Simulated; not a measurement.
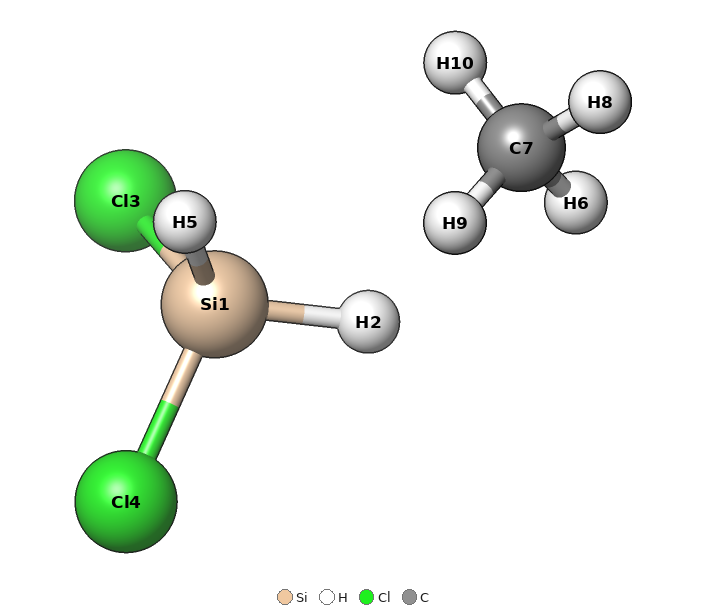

The computed structure is the end point of a PBE0-D4/def2-TZVP optimisation. No frequency run is at hand to confirm it as a minimum.

Give the bond lengths.

| bond | length (Å) |
| --- | --- |
| Si1–H2 | 1.475 |
| Si1–Cl3 | 2.041 |
| Si1–Cl4 | 2.041 |
| Si1–H5 | 1.475 |
| H6–C7 | 1.090 |
| C7–H8 | 1.090 |
| C7–H9 | 1.090 |
| C7–H10 | 1.090 |

Cost: the PBE0-D4/def2-TZVP run behind this (10 atoms in its input) took 58 s of wall time on 4 threads (processor not recorded). The program was a development build.
